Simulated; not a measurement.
**TlAgS2: a failed or faulty run and its cure**

System: TlAgS2 (P3m1, 4 atoms in the cell).
Method of run 1: DFT, PBE, plane waves, PAW, no spin polarisation.

The structure was built on a prototype by a generator; it need not be a known phase. Some settings of this run were made unusual or wrong on purpose. The geometry comes from this level: r2SCAN. Text and figures count atoms from 1; the logs count them from 0 in places.

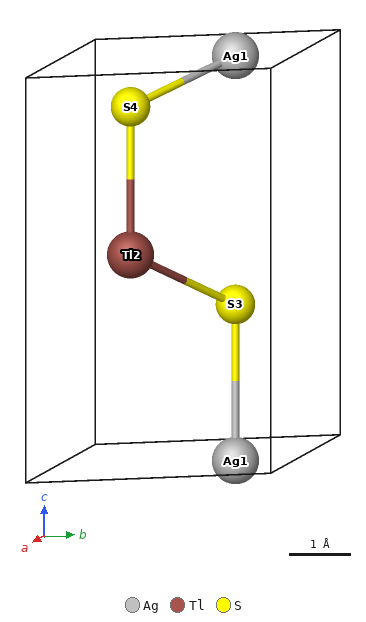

Fig. 1: The input geometry (ball-and-stick view of the cell of the calculation, seen slightly off an axis; atoms are numbered from 1 in the order of the input). An atom can appear more than once, as a periodic image. Near neighbours in the periodic cell (some may lie outside the picture): Ag has 4 S at 2.49 to 2.63 Å; Tl has 4 S at 2.49 to 2.66 Å; S has 1 Ag at 2.63 Å and 3 Tl at 2.66 Å; S has 3 Ag at 2.49 Å and 1 Tl at 2.49 Å.

**Input file, run 1**
```yaml
crystal:
  lattice:
    - [4.1932489731, 0.0, 0.0]
    - [-2.0966244865, 3.6314601351, 0.0]
    - [0.0, 0.0, 6.8102866418]
  atoms:
    - { symbol: Ag, position: [0.3333333333, 0.6666666667, -0.024089535] }
    - { symbol: Tl, position: [0.6666666667, 0.3333333333, 0.5234695516] }
    - { symbol: S, position: [0.3333333333, 0.6666666667, 0.3614458931] }
    - { symbol: S, position: [0.6666666667, 0.3333333333, 0.8891740903] }
kpoints:
  mp_grid: { grid: [6, 6, 4] }
hamiltonian:
  xc: pbe
scf:
  occupations: { method: fermi_dirac, width: 0.02 }
  n_extra_bands: 5
  max_iter: 86
output:
  forces: true
  stress: true
  eigenvalues: true
basis:
  ecutwfc: 160
```

Command:
```bash
dft run input.yaml --threads 4 --pin off --max-ram 3686MiB --backend cpu --events-out ev --progress --plain --runs-dir out
```

Hardware: 4 threads of Arm Neoverse N1, 112 GiB of memory available, shared host.

**Output, shortened to warnings, some set-up lines, iterations and results (run 1)**
```
Warning: basis.ecutwfc = 160 eV is below the records' recommended 420 eV, and the density's cutoff is lower with it unless basis.ecutrho_ratio is high enough to keep the records' density cutoff: compare with a run at a higher cutoff
Basis set: ecut = 160 eV, 465 PW (Γ), exchange–correlation on 36×36×60 points (8 copies of the dense FFT grid, shifted against one another)
Symmetry: 6 space group operations
k-points: 24 of 144 (time reversal used)
Initial density: superposition of atomic densities (neutral atoms: chi_scale 0, normalization atom), corrected by the library's trained network
[...]
SCF iter   1: F=—  HF=-20788.320723 eV  |F-HF|=—  |Δ(HF+E_count)|=         —  Δρ=2.14e-1  dr2=3.58e1  ethr=1.77e-3  ⟨swp⟩=6.7  Hψ=2809  notcnv=0
SCF iter   2: F=—  HF=-20778.461519 eV  |F-HF|=—  |Δ(HF+E_count)|=    9.86e0  Δρ=8.08e-2  dr2=7.64e0  ethr=1.77e-3  ⟨swp⟩=3.5  Hψ=2119  notcnv=0  defer=4
SCF iter   3: F=—  HF=-20775.737898 eV  |F-HF|=—  |Δ(HF+E_count)|=    2.72e0  Δρ=2.04e-2  dr2=1.09e0  ethr=1.77e-3  ⟨swp⟩=3.1  Hψ=1580  notcnv=0  defer=8
SCF iter   4: F=—  HF=-20775.522829 eV  |F-HF|=—  |Δ(HF+E_count)|=   2.15e-1  Δρ=8.02e-3  dr2=2.24e-1  ethr=1.77e-3  ⟨swp⟩=2.6  Hψ=1296  notcnv=0  defer=18
SCF iter   5: F=—  HF=-20775.478879 eV  |F-HF|=—  |Δ(HF+E_count)|=   4.39e-2  Δρ=2.22e-3  dr2=8.74e-3  ethr=5.09e-4  ⟨swp⟩=2.0  Hψ=972  notcnv=0  defer=18
SCF iter   6: F=—  HF=-20775.479117 eV  |F-HF|=—  |Δ(HF+E_count)|=   2.38e-4  Δρ=6.46e-4  dr2=1.05e-3  ethr=1.99e-5  ⟨swp⟩=2.2  Hψ=913  notcnv=0  defer=18
SCF iter   7: F=—  HF=-20775.479022 eV  |F-HF|=—  |Δ(HF+E_count)|=   9.49e-5  Δρ=2.22e-4  dr2=1.13e-4  ethr=2.39e-6  ⟨swp⟩=2.0  Hψ=864  notcnv=0  defer=18
SCF iter   8: F=—  HF=-20775.479017 eV  |F-HF|=—  |Δ(HF+E_count)|=   5.19e-6  Δρ=3.95e-5  dr2=2.65e-6  ethr=2.56e-7  ⟨swp⟩=2.0  Hψ=870  notcnv=0  defer=18
SCF iter   9: F=—  HF=-20775.475275 eV  |F-HF|=—  |Δ(HF+E_count)|=   3.74e-3  Δρ=5.28e-5  dr2=2.30e-6  ethr=6.02e-9  ⟨swp⟩=3.1  Hψ=1261  notcnv=0  defer=16
SCF iter  10: F=—  HF=-20775.475274 eV  |F-HF|=—  |Δ(HF+E_count)|=   7.56e-7  Δρ=3.13e-5  dr2=7.35e-7  ethr=5.22e-9  ⟨swp⟩=1.0  Hψ=632  notcnv=0  defer=16
SCF iter  11: F=-20775.475274 eV  HF=-20775.475274 eV  |F-HF|=1.44e-8  |Δ(HF+E_count)|=   8.83e-9  Δρ=6.93e-6  dr2=3.56e-8  ethr=2.27e-10  ⟨swp⟩=6.6  Hψ=2661  notcnv=0
SCF 1 converged in 11 iterations: F = -20775.475274 eV  dr2 = 3.56e-8
SCF converged after 11 iterations
Free energy (F): -20775.475274 eV
Harris-Foulkes:  -20775.475274 eV  (|F-HF|=1.44e-8)
Internal energy: -20775.473508 eV  (E = F + TS)
E sigma→0 (E₀):  -20775.474391 eV
Entropy (-TS):   -0.001766 eV (-0.442 meV/atom)
Fermi energy:    6.908313 eV
--- Per-component energies (eV) ---
  E_band       = -529.830124
  E_kinetic    = 1155.235444
  E_local      = -4802.948002  (includes V_loc(G=0)·N_el)
  E_nonlocal   = 365.820073
  E_hartree    = 1989.443246
  E_xc         = -624.879683
  E_vxc        = -573.369986  (∫ρ·V_xc dr)
  E_paw        = -15218.863866  (= ΣΔE_a)
  E_vpaw       = -653.467492  (= ΣTr[D̂ρ^β])
  E_aug_tail   = 0.016143  (compensation charges beyond the density's cutoff)
  E_ewald      = -3639.296863
  E_smearing   = -0.001766  (= −TS)
  E_closure    = 0.000000  (closes the sum)
  Σ components = -20775.475274   (vs F -20775.475274, Δ=0.00e0)
--- Forces (eV/Å), atoms counted from 1 ---
  atom   1  Ag    -0.00000000    -0.00000000     0.25214357
  atom   2  Tl    -0.00000000     0.00000000    -0.41736605
  atom   3  S     -0.00000000     0.00000000    -0.31650680
  atom   4  S      0.00000000     0.00000000     0.48513912
  max |Σ_I F_I| component: 3.41e-3 eV/Å
--- Stress (GPa, compression-positive) ---
        0.805847      -0.000000       0.000000
       -0.000000       0.805847       0.000000
        0.000000       0.000000       1.724949
  P = ⅓ Tr σ = 1.1122 GPa (11.122 kbar)
```

Diagnose this run and give a change of the input that cures it.

Some settings of this run were drawn to be unusual or wrong. It converged; results that depend on the unusual settings are not reference values. Warnings of the run: the cutoff is below the recommended one.

A run of the same system that converges differs from this input as follows (lines with − go, lines with + come):
```diff
-  max_iter: 86
-basis:
-  ecutwfc: 160
```

**Output, shortened to warnings, some set-up lines, iterations and results (run 2)**
```
Basis set: ecut = 420 eV, 1985 PW (Γ), exchange–correlation on 60×60×96 points (8 copies of the dense FFT grid, shifted against one another)
Symmetry: 6 space group operations
k-points: 24 of 144 (time reversal used)
Initial density: superposition of atomic densities (neutral atoms: chi_scale 0, normalization atom), corrected by the library's trained network
[...]
SCF iter   1: F=—  HF=-20839.213750 eV  |F-HF|=—  |Δ(HF+E_count)|=         —  Δρ=2.90e-3  dr2=2.84e-2  ethr=1.77e-3  ⟨swp⟩=6.3  Hψ=2877  notcnv=0
SCF iter   2: F=—  HF=-20839.212294 eV  |F-HF|=—  |Δ(HF+E_count)|=   1.46e-3  Δρ=2.49e-3  dr2=8.94e-3  ethr=6.46e-5  ⟨swp⟩=3.0  Hψ=1244  notcnv=0  defer=16
SCF iter   3: F=—  HF=-20839.210537 eV  |F-HF|=—  |Δ(HF+E_count)|=   1.76e-3  Δρ=6.66e-4  dr2=5.47e-4  ethr=2.03e-5  ⟨swp⟩=2.0  Hψ=1055  notcnv=0  defer=16
SCF iter   4: F=—  HF=-20839.210427 eV  |F-HF|=—  |Δ(HF+E_count)|=   1.11e-4  Δρ=1.27e-4  dr2=5.35e-5  ethr=1.24e-6  ⟨swp⟩=2.7  Hψ=1104  notcnv=0  defer=16
SCF iter   5: F=—  HF=-20839.210313 eV  |F-HF|=—  |Δ(HF+E_count)|=   1.13e-4  Δρ=5.39e-5  dr2=5.05e-6  ethr=1.22e-7  ⟨swp⟩=2.0  Hψ=905  notcnv=0  defer=16
SCF iter   6: F=—  HF=-20839.210313 eV  |F-HF|=—  |Δ(HF+E_count)|=   2.87e-7  Δρ=1.47e-5  dr2=2.40e-7  ethr=1.15e-8  ⟨swp⟩=2.0  Hψ=890  notcnv=0  defer=16
SCF iter   7: F=-20839.210313 eV  HF=-20839.210313 eV  |F-HF|=1.39e-8  |Δ(HF+E_count)|=   1.67e-7  Δρ=3.35e-6  dr2=9.95e-9  ethr=2.27e-10  ⟨swp⟩=7.5  Hψ=2828  notcnv=0
SCF 1 converged in 7 iterations: F = -20839.210313 eV  dr2 = 9.95e-9
SCF converged after 7 iterations
Free energy (F): -20839.210313 eV
Harris-Foulkes:  -20839.210313 eV  (|F-HF|=1.39e-8)
Internal energy: -20839.209311 eV  (E = F + TS)
E sigma→0 (E₀):  -20839.209812 eV
Entropy (-TS):   -0.001003 eV (-0.251 meV/atom)
Fermi energy:    7.152425 eV
--- Per-component energies (eV) ---
  E_band       = -437.592322
  E_kinetic    = 1075.704939
  E_local      = -4987.290069  (includes V_loc(G=0)·N_el)
  E_nonlocal   = 456.424711
  E_hartree    = 2133.838641
  E_xc         = -605.974646
  E_vxc        = -547.152029  (∫ρ·V_xc dr)
  E_paw        = -15272.616375  (= ΣΔE_a)
  E_vpaw       = -702.960446  (= ΣTr[D̂ρ^β])
  E_aug_tail   = 0.000351  (compensation charges beyond the density's cutoff)
  E_ewald      = -3639.296863
  E_smearing   = -0.001003  (= −TS)
  E_closure    = -0.000000  (closes the sum)
  Σ components = -20839.210313   (vs F -20839.210313, Δ=0.00e0)
--- Forces (eV/Å), atoms counted from 1 ---
  atom   1  Ag    -0.00000000     0.00000000     0.01277977
  atom   2  Tl     0.00000000     0.00000000    -0.08452721
  atom   3  S     -0.00000000    -0.00000000    -0.12434242
  atom   4  S      0.00000000     0.00000000     0.19608417
  max |Σ_I F_I| component: 5.69e-6 eV/Å
--- Stress (GPa, compression-positive) ---
        1.413304      -0.000000       0.000000
       -0.000000       1.413304      -0.000000
        0.000000       0.000000       1.792229
  P = ⅓ Tr σ = 1.5396 GPa (15.396 kbar)
```

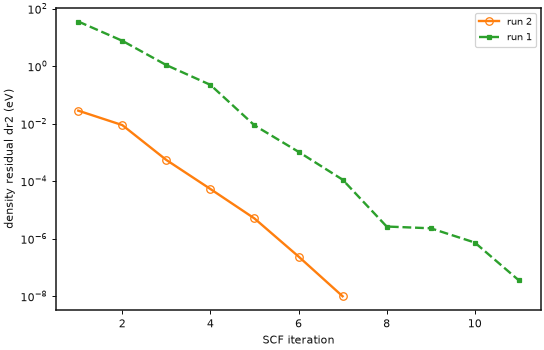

Fig. 2: Convergence of the two runs: density residual dr2 against the SCF iteration. Run 2 takes 7 iterations in all, and run 1 takes 11.

**The two runs side by side**

| quantity | run 1 | run 2 |
| --- | --- | --- |
| outcome | converged | converged |
| free energy per atom (eV) | −5193.8688 | −5209.8026 |
| energy per atom, smearing taken to zero (eV) | −5193.8686 | −5209.8025 |
| gap on the mesh (eV) | 0.00 | 0.00 |
| pressure (GPa) | 1.11 | 1.54 |
| largest force (eV/Å) | 0.485 | 0.196 |
| SCF iterations | 11 | 7 |
| irreducible k-points | 24 | 24 |
| plane waves at Γ | 465 | 1985 |
| wall time (shared host) | 1.3 s | 2.8 s |

The free energy of run 2 is 15933.8 meV per atom lower, which comes mainly from the change of cutoff or grids; a solver setting shouldn't move a converged energy. The pressure goes from 1.11 to 1.54 GPa. The largest force goes from 0.485 to 0.196 eV/Å. More plane waves can only lower the energy of a fixed Hamiltonian, so the higher cutoff gives the lower value. The SCF takes 7 iterations against 11. The plane waves at Γ go from 465 to 1985.

Notes on run 2: Spin–orbit coupling is left out, which matters for Tl.
